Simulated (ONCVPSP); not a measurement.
Pseudopotential generation for Ni

Nickel (Ni, Z = 28), core [Ne], reference valence 3s2 3p6 3d8 4s0.5 (an ion of charge +1.5), valence charge 18. Computed at this level: ONCV potential, PBE, scalar-relativistic, made with ONCVPSP 4.0.1.

**The input**
```
# ATOM AND REFERENCE CONFIGURATION
# atsym  z   nc   nv     iexc    psfile
  Ni 28.00    3    4        4      upf
#
#   n    l    f
    1    0    2.00
    2    0    2.00
    2    1    6.00
    3    0    2.00
    3    1    6.00
    3    2    8.00
    4    0    0.50
#
# PSEUDOPOTENTIAL AND OPTIMIZATION
# lmax
    2
#
#   l,   rc,      ep,       ncon, nbas, qcut
    0    1.40    0.00    4    7    7.30
    1    1.05    0.00    4    7   16.70
    2    1.40    0.00    3    7   10.60
#
# LOCAL POTENTIAL
# lloc, lpopt,  rc(5),   dvloc0
    4    3    0.80    1.00
#
# VANDERBILT-KLEINMAN-BYLANDER PROJECTORs
# l, nproj, debl
    0    2    3.60
    1    2    0.30
    2    2    0.40
#
# MODEL CORE CHARGE
# icmod, fcfact, rcfact
    0    0.00    0.00
#
# LOG DERIVATIVE ANALYSIS
# epsh1, epsh2, depsh
   -6.00    5.00    0.04
#
# OUTPUT GRID
# rlmax, drl
    6.00    0.01
#
# TEST CONFIGURATIONS
# ncnf
    4
# nvcnf
#   n    l    f
    4
    3    0    2.00
    3    1    6.00
    3    2    8.00
    4    0    2.00
#
    4
    3    0    2.00
    3    1    6.00
    3    2    8.00
    4    0    1.00
#
    4
    3    0    2.00
    3    1    6.00
    3    2    8.00
    4    0    0.00
#
    4
    3    0    2.00
    3    1    6.00
    3    2    9.00
    4    0    0.00
#
```

Command:
```bash
oncvpsp.x < Ni.dat > Ni.out
```

**Log (extracts)**
```
ONCVPSP  (Optimized Norm-Conservinng Vanderbilt PSeudopotential)
scalar-relativistic version 4.0.1

#   n    l    f        energy (Ha)
    1    0    2.00    -3.0231994E+02
    2    0    2.00    -3.6596214E+01
    2    1    6.00    -3.1557104E+01
    3    0    2.00    -4.6043501E+00
    3    1    6.00    -3.1471682E+00
    3    2    8.00    -8.4483987E-01
    4    0    0.50    -6.3642415E-01

Reference configufation results
  iterations    30
  all-electron total energy (Ha)   -1.51991468D+03

Begin loop to  construct optimized pseudo wave functions
and semi-local pseudopoentials for all angular momenta

Calculating optimized projector #   1

 for l=   0

    Fraction of norm inside rc  0.975581
    Optimizing pswf for qcut=   7.30 a_B^-1,  ecut=  26.61 Ha
    Residual kinetic energy error=  1.32D-05 Ha

    Energy error per electron        Cutoff
         Ha          eV             Ha
         0.01000     0.27211       11.77
         0.00100     0.02721       15.07
         0.00010     0.00272       17.70
         0.00001     0.00027       34.35

Calculating optimized projector #   2

 for l=   0

    Fraction of norm inside rc  0.085271
    Optimizing pswf for qcut=   7.30 a_B^-1,  ecut=  26.61 Ha
    Residual kinetic energy error=  7.98D-05 Ha

    Energy error per electron        Cutoff
         Ha          eV             Ha
         0.01000     0.27211        8.84
         0.00100     0.02721       12.34
         0.00010     0.00272       25.67
         0.00001     0.00027       74.89

WARNING wellstate: negative energy specified for n= 4 l=  1
WARNING scattering state with energy  0.25000000
WARNING will be used for the first projector

   Wellstate for l =  1  n =  5
     eigenvalue =   0.2500
     asymptotic potential =   0.7500
     half-point radius =  4.9212

Calculating optimized projector #   1

 for l=   1

    Fraction of norm inside rc  0.822089
    Optimizing pswf for qcut=  16.70 a_B^-1,  ecut= 139.37 Ha
    Residual kinetic energy error=  3.86D-08 Ha

    Energy error per electron        Cutoff
         Ha          eV             Ha
         0.01000     0.27211       31.06
         0.00100     0.02721       67.22
         0.00010     0.00272       90.99
         0.00001     0.00027      107.68

Calculating optimized projector #   2

 for l=   1

    Fraction of norm inside rc  0.021514
    Optimizing pswf for qcut=  16.70 a_B^-1,  ecut= 139.37 Ha
    Residual kinetic energy error=  2.22D-09 Ha

    Energy error per electron        Cutoff
         Ha          eV             Ha
         0.01000     0.27211       21.54
         0.00100     0.02721       30.94
         0.00010     0.00272       65.02
         0.00001     0.00027       90.10

WARNING wellstate: negative energy specified for n= 4 l=  2
WARNING scattering state with energy  0.25000000
WARNING will be used for the first projector

   Wellstate for l =  2  n =  4
     eigenvalue =   0.2500
     asymptotic potential =   0.7500
     half-point radius =  3.1587

Calculating optimized projector #   1

 for l=   2

    Fraction of norm inside rc  0.817293
    Optimizing pswf for qcut=  10.61 a_B^-1,  ecut=  56.34 Ha
    Residual kinetic energy error=  1.05D-05 Ha

    Energy error per electron        Cutoff
         Ha          eV             Ha
         0.01000     0.27211       39.44
         0.00100     0.02721       45.92
         0.00010     0.00272       51.32
         0.00001     0.00027       59.06

Calculating optimized projector #   2

 for l=   2

    Fraction of norm inside rc  0.082515
    Optimizing pswf for qcut=  10.61 a_B^-1,  ecut=  56.34 Ha
    Residual kinetic energy error=  7.18D-06 Ha

    Energy error per electron        Cutoff
         Ha          eV             Ha
         0.01000     0.27211       35.87
         0.00100     0.02721       44.19
         0.00010     0.00272       50.51
         0.00001     0.00027       56.07

Construct Vanderbilt / Kleinmman-Bylander projectors

B matrix Hermiticity error, ll=   0
   1   2    4.9714E-04

  Orthonormal projector coefficients  9.5922E+00  2.0865E+00

B matrix Hermiticity error, ll=   1
   1   2   -3.0533E-04

  Orthonormal projector coefficients  4.7893E+00  4.1502E-01

B matrix Hermiticity error, ll=   2
   1   2    1.1599E-04

  Orthonormal projector coefficients -6.0443E+00 -2.5794E+00

Pseudoatom total energy -165.486187

Diagnostic tests using Vanderbilt-Kleinman-Bylander pseudopotentials
  1 or more projectors used as specified by nproj input data

   l    rcore       rmatch      e in        delta e   norm test  slope test

   0   1.4009017   1.4434361  -4.6043501   0.0000059   1.0002260   1.0002000
   0   1.4009017   1.4434361  -0.6364242   0.0000048   1.0000338   1.0000261

   1   1.0512465   1.0831647  -3.1471682   0.0000053   1.0001819   1.0002179
   1   1.0512465   1.0831647   0.2500000   0.0001158   1.0004426   1.0004426

   2   1.4009017   1.4434361  -0.8448399  -0.0000473   1.0000931   1.0000567
   2   1.4009017   1.4434361   0.2500000   0.0000028   1.0002651   1.0002651

 Testing for bound ghosts
   n   l    E NL Schr. Eq   E Basis Diag.   E Cutoff

   1   0       -4.604344       -4.604341     97.20
   2   0       -0.636419       -0.579000     97.20

   2   1       -3.147163       -3.146956    201.71

   3   2       -0.844887       -0.843538    131.70

 Testing for highly-localized positive-energy ghosts
       l    <radius>/rc     E Basis Diag.   E Cutoff

Test configuration 0

   n   l     f        eae           eps        diff
   1   0  2.0000 -302.31993812
   2   0  2.0000  -36.59621370
   2   1  6.0000  -31.55710371
   3   0  2.0000   -4.60435012   -4.60434419    5.93D-06
   3   1  6.0000   -3.14716818   -3.14716288    5.30D-06
   3   2  8.0000   -0.84483987   -0.84488717   -4.73D-05
   4   0  0.5000   -0.63642415   -0.63641934    4.81D-06

    Total energies and differences
      AE_ref= -1.51991468D+03  AE_tst= -1.51991468D+03  dif=  0.00D+00
      PS_ref= -1.65486187D+02  PS_tst= -1.65486187D+02  dif= -8.53D-14
      PSP excitation error=  8.53D-14

Test configuration 1

   n   l     f        eae           eps        diff
   1   0  2.0000 -301.79302479
   2   0  2.0000  -36.08165790
   2   1  6.0000  -31.04152425
   3   0  2.0000   -4.08135507   -4.08078765    5.67D-04
   3   1  6.0000   -2.62346029   -2.62314665    3.14D-04
   3   2  8.0000   -0.32611809   -0.32533463    7.83D-04
   4   0  2.0000   -0.20737762   -0.20753134   -1.54D-04

    Total energies and differences
      AE_ref= -1.51991468D+03  AE_tst= -1.52053716D+03  dif= -6.22D-01
      PS_ref= -1.65486187D+02  PS_tst= -1.66108878D+02  dif= -6.23D-01
      PSP excitation error=  2.12D-04

Test configuration 2

   n   l     f        eae           eps        diff
   1   0  2.0000 -302.12970706
   2   0  2.0000  -36.41105929
   2   1  6.0000  -31.37153017
   3   0  2.0000   -4.41610021   -4.41581369    2.87D-04
   3   1  6.0000   -2.95872329   -2.95855408    1.69D-04
   3   2  8.0000   -0.65871516   -0.65842149    2.94D-04
   4   0  1.0000   -0.48450941   -0.48458911   -7.97D-05

    Total energies and differences
      AE_ref= -1.51991468D+03  AE_tst= -1.52019455D+03  dif= -2.80D-01
      PS_ref= -1.65486187D+02  PS_tst= -1.65766103D+02  dif= -2.80D-01
      PSP excitation error=  4.77D-05

Test configuration 3

   n   l     f        eae           eps        diff
   1   0  2.0000 -302.52322818
   2   0  2.0000  -36.79354193
   2   1  6.0000  -31.75492161
   3   0  2.0000   -4.80484065   -4.80524280   -4.02D-04
   3   1  6.0000   -3.34774717   -3.34800453   -2.57D-04
   3   2  8.0000   -1.04241554   -1.04289291   -4.77D-04

    Total energies and differences
      AE_ref= -1.51991468D+03  AE_tst= -1.51955692D+03  dif=  3.58D-01
      PS_ref= -1.65486187D+02  PS_tst= -1.65128417D+02  dif=  3.58D-01
      PSP excitation error= -6.77D-06

Test configuration 4

   n   l     f        eae           eps        diff
   1   0  2.0000 -301.91711306
   2   0  2.0000  -36.17463299
   2   1  6.0000  -31.13742588
   3   0  2.0000   -4.20150308   -4.20094849    5.55D-04
   3   1  6.0000   -2.74970518   -2.74882794    8.77D-04
   3   2  9.0000   -0.47638635   -0.47704622   -6.60D-04

    Total energies and differences
      AE_ref= -1.51991468D+03  AE_tst= -1.52030496D+03  dif= -3.90D-01
      PS_ref= -1.65486187D+02  PS_tst= -1.65877323D+02  dif= -3.91D-01
      PSP excitation error=  8.61D-04
```

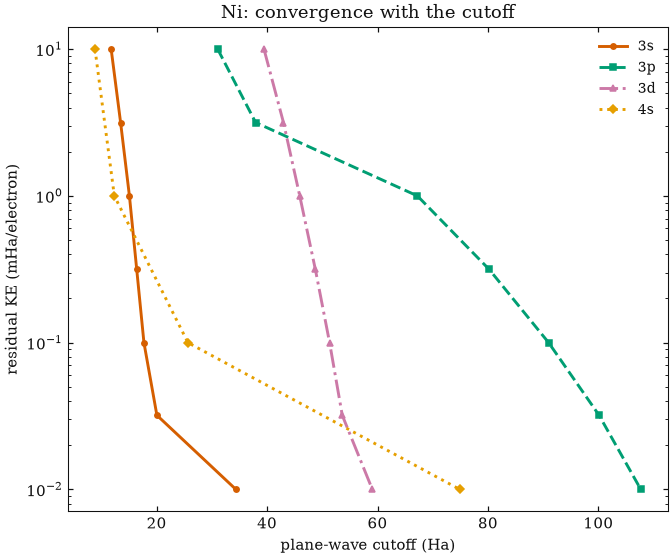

**Figure 1.** Residual kinetic energy of the pseudo-waves (the first of each channel, and further valence shells) beyond the plane-wave cutoff, as the generator prints it.

- Cutoffs for the occupied states: 67 Ha for 1 mHa and 91 Ha for 0.1 mHa per electron. The first is set by 3p.
- Hardest wave at 1 mHa per electron: 3p, with rc = 1.05 bohr and qcut = 16.7 1/bohr. The optimisation minimises, but can't always remove, the kinetic energy above qcut²/2 = 139.4 Ha, and a larger rc would as a rule soften the wave at some cost in transferability.
- Cutoffs for 1 mHa per electron: 3p: 67 Ha; 3d: 46 Ha; 3s: 15 Ha; 4s: 12 Ha.

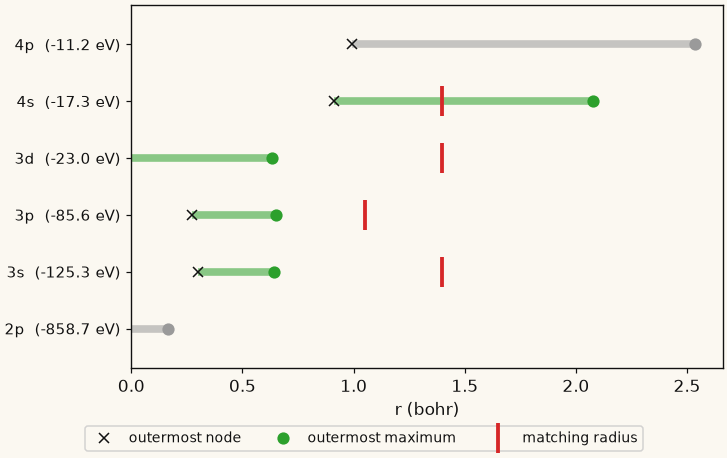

**Figure 2.** Outer shells of the all-electron reference atom: each bar runs from the outermost node (or the nucleus) to the outermost maximum of u(r); the tick is the radius chosen for the pseudo-wave. Shells without a tick have no pseudo-wave of their own. Levels, nodes and maxima are from ld1.x, scalar-relativistic.

- Radii against the shells: 3s: 1.40 bohr, outside the maximum; 3p: 1.05 bohr, outside the maximum; 3d: 1.40 bohr, outside the maximum; 4s: 1.40 bohr, between node and maximum.

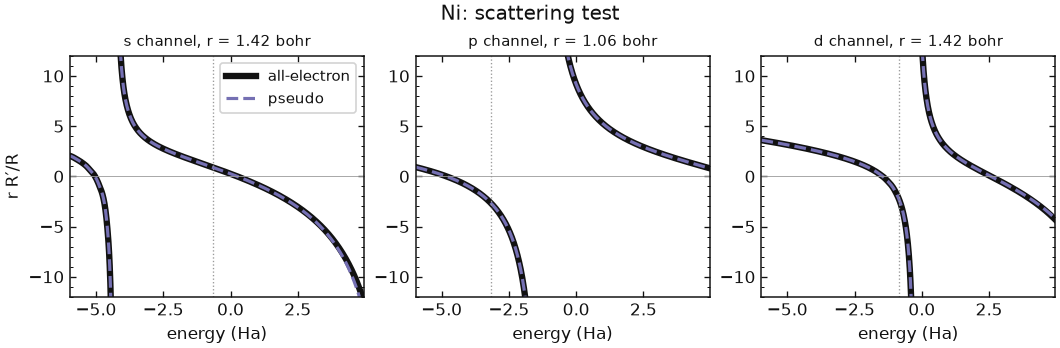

**Figure 3.** Logarithmic derivatives r R′/R at the test radius against energy, all-electron atom (solid) and pseudo-atom (dashed). Here R(r) is the radial function. The dotted line marks the reference energy of the channel. Not drawn: f: not judged.

- Ghost states: the plot shows none: pseudo and all-electron curves have the same branches in all channels drawn. The separate test gives: no bound ghost flagged; no localised positive-energy state flagged.
- Poles, where the radial function vanishes at the test radius: s: all-electron at -4.3 Ha, pseudo at -4.3 Ha; p: all-electron at -1.2 Ha, pseudo at -1.2 Ha; d: all-electron at -0.2 Ha, pseudo at -0.2 Ha.

**Key numbers**

- outcome: generated
- cutoffs needed: 67 Ha and 91 Ha (the cutoffs at which the residual kinetic energy of the hardest occupied pseudo-wave falls to 1 and 0.1 mHa per electron)
- ghost test: no bound ghost flagged; no localised positive-energy state flagged
- largest excitation error: +23 meV (all-electron minus pseudo) for 3s2 3p6 3d9 4s0, out of 4 test configurations
- range over which the phases arctan(r R′/R) at the test radius agree within 0.05 rad (a looser test near the poles than one of phase shifts): s: over the whole range computed; p: over the whole range computed; d: over the whole range computed; f: not judged, local potential alone
- hardware: 1 CPU thread, shared host
- wall time: 3.9 s

**Remarks**

Warnings of the program, in the generation or the tests: wellstate: negative energy specified for n= 4 l= 1; wellstate: negative energy specified for n= 4 l= 2.
